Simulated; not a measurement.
# How bonds meet in 55SiO₂–25B₂O₃–10CaO–10K₂O (mol %) glass

A 55SiO₂–25B₂O₃–10CaO–10K₂O (mol %) glass at 2.43 g/cm³. 68 atoms were held at 3000 K as a melt, then quenched to 300 K at 20 K/ps, with Guillot and Sator's pair potential (2007) with the boron terms of Wang and co-workers (2018), and the energy was minimised.

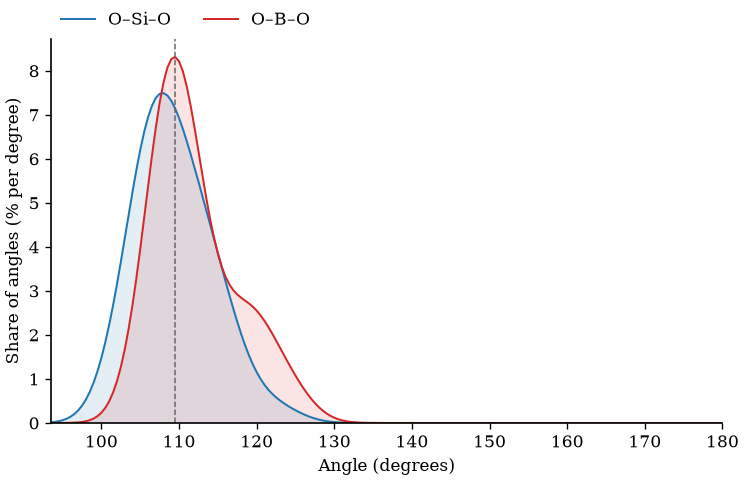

The O–Si–O angles average 109.4° with a standard deviation of 4.6°; every Si atom has four neighbours, and a regular tetrahedron has 109.5° (dashed). The O–B–O angles average 112.1° with a standard deviation of 5.0°; 6 of the 10 B atoms have four neighbours and 4 three, counted to 1.9 Å. The curves are smoothed by 3°.

Unless a measurement is named, the values are calculated.

Run time: 8.9 s on 4 threads of Arm Neoverse V1, shared host (SCF, PBE, K4Ca2Si11B10O41, 68 atoms, k-mesh 1×1×1, cutoff 420 eV).
